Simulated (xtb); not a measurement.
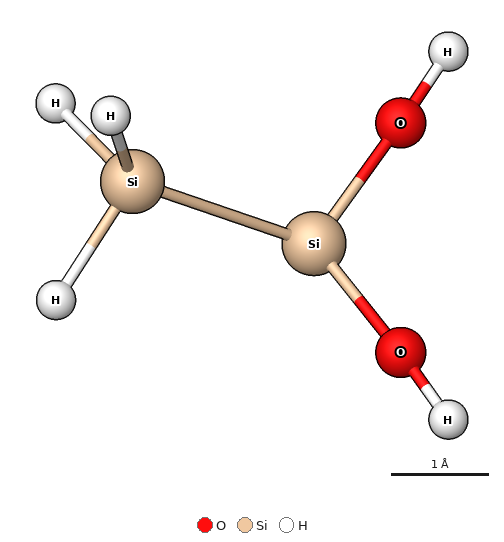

Fig. 1: The structure as given in the input (ball-and-stick view, seen at a tilt). Bond lengths as drawn: H–O 0.95 Å, H–Si 1.46 to 1.47 Å, O–Si 1.62 Å and Si–Si 2.33 Å.

Si$_{2}$H$_{5}$O$_{2}$: calculation of the molecule and its ions (part 1 of 2)

System: Si$_{2}$H$_{5}$O$_{2}$, multiplicity 2, SMILES O[Si](O)[SiH3].
Method: GFN1-xTB (xtb 6.7.1).

The geometry was optimised with GFN1-xTB.

### Output
```
* xtb version 6.7.1
   ID    Z sym.   atoms
    1    8 o      1, 3
    2   14 si     2, 4
    3    1 h      5-9

           -------------------------------------------------
          |                Calculation Setup                |
           -------------------------------------------------

          program call               : xtb struc.tmol --vipea --chrg 0 --uhf 1 --gfn 1 --acc 1000
          coordinate file            : struc.tmol
          omp threads                :                     1

           -------------------------------------------------
          |                 G F N 1 - x T B                 |
           -------------------------------------------------

      * Hamiltonian:
        H0-scaling (s, p, d)           1.850000    2.250000    2.000000
        zeta-weighting                 0.000000
      * Dispersion:
        s8                             2.400000
        a1                             0.630000
        a2                             5.000000
        s9                             0.000000
      * Repulsion:
        kExp                           1.500000
        rExp                           1.000000
      * Coulomb:
        alpha                          2.000000
        third order                    atomic
        anisotropic                    false
      * Halogen bond correction:
        rad-scale                      1.300000
        damping                        0.440000

          ...................................................
          :                      SETUP                      :
          :.................................................:
          :  # basis functions                  38          :
          :  # atomic orbitals                  36          :
          :  # shells                           20          :
          :  # electrons                        25          :
          :  # halogen bonds                     0          :
          :  max. iterations                   250          :
          :  Hamiltonian                  GFN1-xTB          :
          :  restarted?                      false          :
          :  GBSA solvation                  false          :
          :  PC potential                    false          :
          :  electronic temp.          300.0000000     K    :
          :  accuracy                 1000.0000000          :
          :  -> integral cutoff          0.2000000E+02      :
          :  -> integral neglect         0.1000000E-04      :
          :  -> SCF convergence          0.1000000E-02 Eh   :
          :  -> wf. convergence          0.2000000E-01 e    :
          :  Broyden damping             0.4000000          :
          :  net charge                          0          :
          :  unpaired electrons                  1          :
          ...................................................

 iter      E             dE          RMSdq      gap      omega  full diag
   1    -15.9719266 -0.159719E+02  0.643E+00    2.62       0.0  T
   2    -15.9979672 -0.260407E-01  0.375E+00    2.63       1.0  T
   3    -15.9890235  0.894374E-02  0.112E+00    2.67       1.0  T
   4    -16.0026347 -0.136112E-01  0.307E-01    2.67       1.0  T
   5    -16.0033127 -0.678076E-03  0.759E-02    2.68       1.0  T
   6    -16.0033549 -0.421167E-04  0.267E-02    2.68       1.2  T

   *** convergence criteria satisfied after 6 iterations ***

         #    Occupation            Energy/Eh            Energy/eV
      -------------------------------------------------------------
         1        2.0000           -0.7614138             -20.7191
       ...           ...                  ...                  ...
         7        2.0000           -0.5387254             -14.6595
         8        2.0000           -0.5307615             -14.4428
         9        2.0000           -0.5150038             -14.0140
        10        2.0000           -0.4474420             -12.1755
        11        2.0000           -0.4438006             -12.0764
        12        2.0000           -0.4270544             -11.6207
        13        1.0000           -0.2921835              -7.9507 (HOMO)
        14                         -0.1936945              -5.2707 (LUMO)
        15                         -0.1902338              -5.1765
        16                         -0.1402189              -3.8156
        17                         -0.1341692              -3.6509
        18                         -0.1046748              -2.8483
       ...                                ...                  ...
        36                          1.8609381              50.6387
      -------------------------------------------------------------
                  HL-Gap            0.0984891 Eh            2.6800 eV
             Fermi-level           -0.3012790 Eh           -8.1982 eV

 SCC (total)                   0 d,  0 h,  0 min,  0.014 sec
 SCC setup                      ...        0 min,  0.000 sec (  0.961%)
 Dispersion                     ...        0 min,  0.000 sec (  0.354%)
 classical contributions        ...        0 min,  0.000 sec (  0.158%)
 integral evaluation            ...        0 min,  0.004 sec ( 26.849%)
 iterations                     ...        0 min,  0.003 sec ( 23.045%)
 molecular gradient             ...        0 min,  0.006 sec ( 45.903%)
 printout                       ...        0 min,  0.000 sec (  2.591%)

         :::::::::::::::::::::::::::::::::::::::::::::::::::::
         ::                     SUMMARY                     ::
         :::::::::::::::::::::::::::::::::::::::::::::::::::::
         :: total energy             -15.891902461492 Eh    ::
         :: gradient norm              0.000756517886 Eh/a0 ::
         :: HOMO-LUMO gap              2.680024271968 eV    ::
         ::.................................................::
         :: SCC energy               -16.003354866544 Eh    ::
         :: -> electrostatic           0.073319639210 Eh    ::
         :: repulsion energy           0.114208232488 Eh    ::
         :: dispersion energy         -0.002755827436 Eh    ::
         :: halogen bond corr.         0.000000000000 Eh    ::
         :: add. restraining           0.000000000000 Eh    ::
         :: total charge               0.000000000000 e     ::
         :::::::::::::::::::::::::::::::::::::::::::::::::::::

           -------------------------------------------------
          |        vertical delta SCC IP calculation        |
           -------------------------------------------------

 iter      E             dE          RMSdq      gap      omega  full diag
   1    -15.5776646 -0.155777E+02  0.161E+00    3.67       0.0  T
   2    -15.6001750 -0.225104E-01  0.140E+00    3.31       1.0  T
   3    -15.6104586 -0.102836E-01  0.939E-01    3.52       1.0  T
   4    -15.6102842  0.174382E-03  0.424E-01    3.45       1.0  T
   5    -15.6111267 -0.842533E-03  0.960E-02    3.52       1.0  T
   6    -15.6111778 -0.510677E-04  0.630E-02    3.52       1.0  T
     SCC iter.                  ...        0 min,  0.003 sec
     gradient                   ...        0 min,  0.007 sec
------------------------------------------------------------------------
empirical IP shift (eV):    4.8455
delta SCC IP (eV):    5.8262
------------------------------------------------------------------------
           -------------------------------------------------
          |        vertical delta SCC EA calculation        |
           -------------------------------------------------

 iter      E             dE          RMSdq      gap      omega  full diag
   1    -16.1288886 -0.161289E+02  0.323E+00    2.46       0.0  T
   2    -16.1829885 -0.540999E-01  0.238E+00    2.50       1.0  T
   3    -16.1989318 -0.159433E-01  0.175E+00    2.71       1.0  T
   4    -16.2031802 -0.424848E-02  0.921E-01    2.75       1.0  T
   5    -16.2050056 -0.182535E-02  0.672E-01    2.75       1.0  T
   6    -16.2069922 -0.198663E-02  0.539E-01    2.65       1.0  T
   7    -16.2148269 -0.783474E-02  0.671E-01    2.50       1.0  T
   8    -16.2033963  0.114307E-01  0.929E-01    2.67       1.0  T
   9    -16.7720686 -0.568672E+00  0.373E+00    1.52       1.0  T
  10    -16.3923063  0.379762E+00  0.241E+00    1.89       1.0  T
  11    -17.8911014 -0.149880E+01  0.556E+00    1.06       1.0  T
  12    -16.5554724  0.133563E+01  0.309E+00    1.70       1.0  T
  13    -16.3913767  0.164096E+00  0.239E+00    1.90       1.0  T
  14    -16.2896332  0.101744E+00  0.171E+00    2.10       1.0  T
  15    -16.2123913  0.772419E-01  0.615E-01    2.51       1.0  T
  16    -16.2038205  0.857074E-02  0.699E-01    2.67       1.0  T
  17    -17.0464029 -0.842582E+00  0.109E+01    0.96       1.0  T
  18   -107.5845686 -0.905382E+02  0.335E+01    1.52       1.0  T
  19   -239.7184109 -0.132134E+03  0.435E+01    1.10       1.0  T
  20   -237.5515844  0.216683E+01  0.463E+01    2.47       1.0  T
  21   -237.8268182 -0.275234E+00  0.456E+01    2.20       1.0  T
  22   -237.1900442  0.636774E+00  0.467E+01    2.74       1.0  T
  23   -238.1473976 -0.957353E+00  0.447E+01    1.88       1.0  T
  24   -236.3993675  0.174803E+01  0.490E+01    3.58       1.0  T
  25   -154.5550061  0.818444E+02  0.364E+01    1.38       1.0  T
  26   -243.8020166 -0.892470E+02  0.579E+01    0.74       1.0  T
  27   -235.1197534  0.868226E+01  0.583E+01    7.04       1.0  T
  28   -235.2286404 -0.108887E+00  0.922E+01    8.88       1.0  T
  29   -236.0568439 -0.828203E+00  0.763E+01    5.23       1.0  T
  30   -235.4666939  0.590150E+00  0.626E+01    6.71       1.0  T
  31   -235.0407174  0.425977E+00  0.940E+01   10.20       1.0  T
  32   -236.7839781 -0.174326E+01  0.656E+01    3.09       1.0  T
  33   -237.6703843 -0.886406E+00  0.539E+01    2.95       1.0  T
  34   -235.6433778  0.202701E+01  0.814E+01    6.48       1.0  T
  35   -236.9146888 -0.127131E+01  0.648E+01    2.66       1.0  T
  36    -79.1223677  0.157792E+03  0.415E+01    2.46       1.0  T
  37   -192.3036383 -0.113181E+03  0.499E+01    1.92       1.0  T
  38   -234.8416562 -0.425380E+02  0.979E+01   12.32       1.0  T
  39   -234.4202819  0.421374E+00  0.116E+02   21.69       1.0  T
  40   -234.1723292  0.247953E+00  0.141E+02   38.21       1.0  T
  41   -234.0746110  0.977181E-01  0.158E+02   52.26       1.0  T
  42   -234.0353752  0.392358E-01  0.168E+02   60.59       1.0  T
  43   -234.0307177  0.465756E-02  0.169E+02   61.75       1.0  T
  44   -234.0551009 -0.243832E-01  0.163E+02   56.04       1.0  T
  45   -234.1141400 -0.590391E-01  0.150E+02   45.39       1.0  T
  46   -234.2288763 -0.114736E+00  0.133E+02   32.58       1.0  T
  47   -234.4644505 -0.235574E+00  0.113E+02   20.04       1.0  T
  48   -235.0968087 -0.632358E+00  0.902E+01    9.45       1.0  T
  49   -238.9957766 -0.389897E+01  0.623E+01    1.27       1.0  T
  50    -16.3014867  0.222694E+03  0.653E+00    1.24       1.0  T
  51   -236.4576637 -0.220156E+03  0.760E+01    4.74       1.0  T
  52    -16.6954791  0.219762E+03  0.369E+00    2.01       1.0  T
  53   -205.0890390 -0.188394E+03  0.498E+01    1.89       1.0  T
  54   -239.4563691 -0.343673E+02  0.633E+01    1.33       1.0  T
  55    -16.2424633  0.223214E+03  0.242E+00    2.79       1.0  T
  56   -114.0483957 -0.978059E+02  0.406E+01    1.88       1.0  T
  57   -214.8873792 -0.100839E+03  0.507E+01    1.50       1.0  T
  58    -38.8739421  0.176013E+03  0.252E+01    0.25       1.0  T
  59   -191.2374894 -0.152364E+03  0.482E+01    1.73       1.0  T
  60   -165.2811633  0.259563E+02  0.456E+01    1.84       1.0  T
  61   -185.3110656 -0.200299E+02  0.475E+01    1.82       1.0  T
  62   -174.5293936  0.107817E+02  0.464E+01    1.83       1.0  T
  63   -163.9229753  0.106064E+02  0.454E+01    1.84       1.0  T
  64   -136.0352782  0.278877E+02  0.426E+01    1.82       1.0  T
  65    -26.0463527  0.109989E+03  0.205E+01    0.32       1.0  T
  66    -17.4133047  0.863305E+01  0.684E+00    1.91       1.0  T
  67   -239.2730998 -0.221860E+03  0.392E+01    0.44       1.0  T
  68    -16.9304990  0.222343E+03  0.588E+00    2.03       1.0  T
  69   -239.8213847 -0.222891E+03  0.392E+01    0.61       1.0  T
  70    -17.2765655  0.222545E+03  0.602E+00    1.59       1.0  T
  71   -230.3129795 -0.213036E+03  0.392E+01    1.01       1.0  T
  72    -16.1755429  0.214137E+03  0.275E+00    2.80       1.0  T
  73    -16.1865172 -0.109743E-01  0.189E+00    2.77       1.0  T
  74    -16.2112979 -0.247807E-01  0.176E+00    2.68       1.0  T
  75    -83.4205445 -0.672092E+02  0.289E+01    0.90       1.0  T
  76    -68.4162357  0.150043E+02  0.334E+01    0.87       1.0  T
  77   -232.9395345 -0.164523E+03  0.396E+01    1.25       1.0  T
  78    -16.4656092  0.216474E+03  0.960E+00    1.90       1.0  T
  79   -241.6510201 -0.225185E+03  0.391E+01    0.80       1.0  T
  80   -121.5415818  0.120109E+03  0.336E+01    1.51       1.0  T
  81    -16.3396733  0.105202E+03  0.417E+00    2.22       1.0  T
  82   -186.1621833 -0.169823E+03  0.380E+01    1.53       1.0  T
  83    -16.1759894  0.169986E+03  0.212E+00    2.66       1.0  T
  84    -16.2061771 -0.301877E-01  0.162E+00    2.66       1.0  T
  85    -21.9138702 -0.570769E+01  0.878E+00    0.50       1.0  T
  86    -16.3997647  0.551411E+01  0.435E+00    2.40       1.0  T
  87   -228.0905941 -0.211691E+03  0.392E+01    1.13       1.0  T
  88   -182.2955631  0.457950E+02  0.377E+01    1.53       1.0  T
  89    -42.5087850  0.139787E+03  0.174E+01    0.15       1.0  T
  90    -16.1460011  0.263628E+02  0.292E+00    2.67       1.0  T
  91   -207.7445744 -0.191599E+03  0.388E+01    1.44       1.0  T
  92    -64.4616379  0.143283E+03  0.239E+01    0.58       1.0  T
  93    -19.0145816  0.454471E+02  0.783E+00    0.91       1.0  T
  94   -238.0629073 -0.219048E+03  0.391E+01    0.57       1.0  T
  95   -242.9774264 -0.491452E+01  0.399E+01    0.62       1.0  T
```

The xtb run behind this (9 atoms in its input) took 0.33 s of wall time on one thread of Intel Xeon at 2.7 GHz. Launch command: `xtb struc.tmol --vipea --chrg 0 --uhf 1 --gfn 1 --acc 1000 > out.txt 2> xtb.err`. The host was shared with other jobs, which can slow a run.
